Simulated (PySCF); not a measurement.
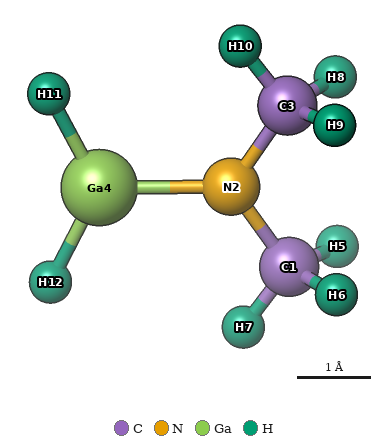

The structure as given in the input (ball-and-stick view, seen at a tilt; atoms are numbered from 1 in the order of the input). Sticks mark near contacts. Bond lengths as drawn: C–H 1.10 to 1.11 Å, C–N 1.44 Å, Ga–H 1.56 Å and Ga–N 1.82 Å.

## What a change does: excited-state calculation on C₂H₈GaN

System: C₂H₈GaN, SMILES C[N](C)[GaH2].
Method of run 1: TDDFT PBE0/6-31G*, vertical, gas phase, core orbitals frozen in the response (PySCF 2.14.0).

The geometry comes from this level: PBE0-D3(BJ)/def2-SVP. Text and figures count atoms from 1; the logs count them from 0 in places.

## Input, run 1
```
{"job": {"kind": "uv", "xc": "PBE0", "basis": "6-31G*"}, "charge": 0, "multiplicity": 1}
C     -0.423757     1.208137     0.229648
N     -0.038308    -0.155162    -0.024800
C     -1.143489    -1.077054     0.001134
Ga     1.683813    -0.667566    -0.343227
H     -1.153318     1.576801    -0.519085
H     -0.901483     1.322892     1.223330
H      0.450011     1.876165     0.200697
H     -1.909041    -0.824785    -0.759810
H     -1.657881    -1.076775     0.983055
H     -0.803422    -2.104680    -0.196413
H      1.908321    -2.193958    -0.595578
H      2.753082     0.472706    -0.330685
```

The first line tells a small driver script what to run in PySCF; the rest is the geometry in Å.

Hardware: 1 CPU thread, shared host.

## Output (run 1)
```
coarse grid: 42672 points
cycle   1  E = -2059.8648356091  dE = -3.425e-01  |g| = 5.493e-01  |ddm| = 3.072e+00
cycle   2  E = -2059.7512203039  dE =  1.136e-01  |g| = 9.170e-01  |ddm| = 1.173e+00
cycle   3  E = -2059.9107043352  dE = -1.595e-01  |g| = 1.573e-01  |ddm| = 8.588e-01
cycle   4  E = -2059.9158057511  dE = -5.101e-03  |g| = 2.653e-02  |ddm| = 1.327e-01
cycle   5  E = -2059.9159155565  dE = -1.098e-04  |g| = 5.345e-03  |ddm| = 2.715e-02
cycle   6  E = -2059.9159219925  dE = -6.436e-06  |g| = 1.091e-03  |ddm| = 7.673e-03
final grid: 89680 points
cycle   7  E = -2059.9159369597  dE =  1.326e-07  |g| = 1.415e-03  |ddm| = 2.583e-03
cycle   8  E = -2059.9159362790  dE =  6.807e-07  |g| = 2.207e-03  |ddm| = 3.262e-03
cycle   9  E = -2059.9159374092  dE = -1.130e-06  |g| = 3.534e-04  |ddm| = 2.092e-03
cycle  10  E = -2059.9159374329  dE = -2.379e-08  |g| = 2.944e-05  |ddm| = 2.476e-04
cycle  11  E = -2059.9159374331  dE = -1.619e-10  |g| = 5.189e-06  |ddm| = 2.743e-05
converged SCF energy = -2059.9159374331

Static polarisability (au): isotropic 57.150, principal 42.171 56.031 73.249

Singlet excitations
state   eV       nm        f      main configurations
  1   4.7335    261.9   0.16480   H->L 0.98
  2   5.9792    207.4   0.01142   H->L+1 0.99
  3   6.2317    199.0   0.00000   H-1->L 1.00
  4   6.6255    187.1   0.00893   H-2->L 0.98
  5   7.1134    174.3   0.02525   H->L+2 0.67, H->L+3 0.32
  6   7.3656    168.3   0.00805   H->L+3 0.67, H->L+2 0.32
  7   7.7423    160.1   0.00000   H->L+4 0.99
  8   8.2845    149.7   0.00000   H-3->L 0.99
  9   8.4162    147.3   0.00158   H-1->L+1 0.97
 10   8.6419    143.5   0.06486   H->L+5 0.96

Triplet excitations (Tamm-Dancoff, eV): 3.4517 5.5392 5.7851 6.3170
```

For run 2 the input was changed thus:
```diff
-"basis": "6-31G*"
+"basis": "def2-SVP"
```

Predict how the results change.

The total energy of run 2 is 36.8 kcal/mol higher, which measures the change of settings and not a stability. The HOMO goes from −6.22 to −6.29 eV. The lowest excitation goes from 4.73 to 4.83 eV. The strongest computed line goes from 4.73 to 4.83 eV (the strongest in each run, whichever transition that is). The number of SCF iterations is the same. The basis functions go from 90 to 114.

## Output (run 2)
```
coarse grid: 42672 points
cycle   1  E = -2059.8096250664  dE = -3.759e-01  |g| = 5.229e-01  |ddm| = 3.290e+00
cycle   2  E = -2059.7131431555  dE =  9.648e-02  |g| = 8.519e-01  |ddm| = 1.056e+00
cycle   3  E = -2059.8525929312  dE = -1.394e-01  |g| = 1.476e-01  |ddm| = 7.620e-01
cycle   4  E = -2059.8571519032  dE = -4.559e-03  |g| = 2.838e-02  |ddm| = 1.283e-01
cycle   5  E = -2059.8572807852  dE = -1.289e-04  |g| = 4.668e-03  |ddm| = 2.679e-02
cycle   6  E = -2059.8572860596  dE = -5.274e-06  |g| = 7.361e-04  |ddm| = 6.646e-03
final grid: 89680 points
cycle   7  E = -2059.8572875041  dE = -2.929e-08  |g| = 7.781e-04  |ddm| = 1.855e-03
cycle   8  E = -2059.8572873210  dE =  1.831e-07  |g| = 1.195e-03  |ddm| = 1.868e-03
cycle   9  E = -2059.8572876444  dE = -3.234e-07  |g| = 1.905e-04  |ddm| = 1.128e-03
cycle  10  E = -2059.8572876518  dE = -7.331e-09  |g| = 3.463e-05  |ddm| = 1.563e-04
cycle  11  E = -2059.8572876519  dE = -1.764e-10  |g| = 2.729e-06  |ddm| = 2.416e-05
converged SCF energy = -2059.8572876519

Static polarisability (au): isotropic 59.183, principal 43.787 58.878 74.883

Singlet excitations
state   eV       nm        f      main configurations
  1   4.8262    256.9   0.17637   H->L 0.98
  2   6.1789    200.7   0.00000   H-1->L 1.00
  3   6.1857    200.4   0.00536   H->L+1 0.99
  4   6.6481    186.5   0.00169   H-2->L 0.89, H->L+2 0.10
  5   6.7960    182.4   0.05055   H->L+2 0.88, H-2->L 0.10
  6   7.3635    168.4   0.01977   H->L+3 0.97
  7   7.8340    158.3   0.00000   H->L+4 0.99
  8   8.3480    148.5   0.00000   H-3->L 0.99
  9   8.5318    145.3   0.00286   H-1->L+1 0.93
 10   8.6196    143.8   0.01963   H->L+5 0.91

Triplet excitations (Tamm-Dancoff, eV): 3.5467 5.7198 5.7307 6.3365
```

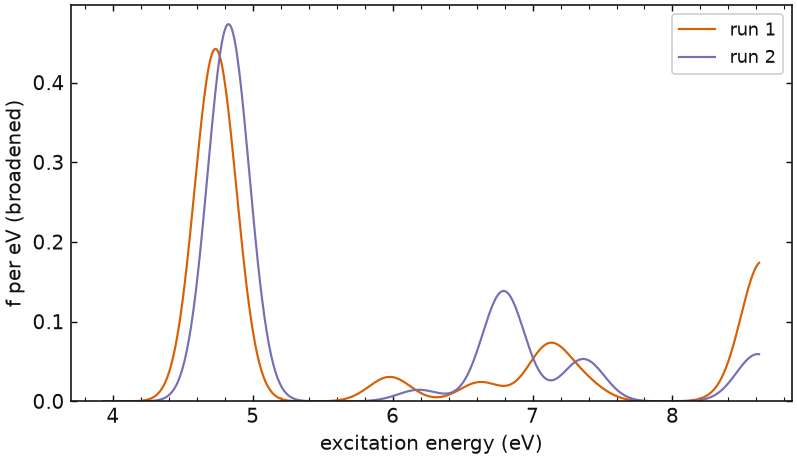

Absorption of the two runs from their computed states, each broadened by a Gaussian of 0.35 eV full width; the range ends where the shorter list of states ends.

## The two runs side by side

```csv
quantity,run 1,run 2
outcome,converged,converged
total energy (hartree),−2059.915937,−2059.857288
HOMO (eV),−6.22,−6.29
LUMO (eV),−0.78,−0.75
dipole moment (D),0.87,0.89
lowest excitation (eV),4.73,4.83
SCF iterations,11,11
strongest computed line (eV),4.73,4.83
basis functions,90,114
wall time (shared host),7.7 s,10 s
```

For both runs: Spin–orbit coupling is left out, which matters for the heavy atoms.
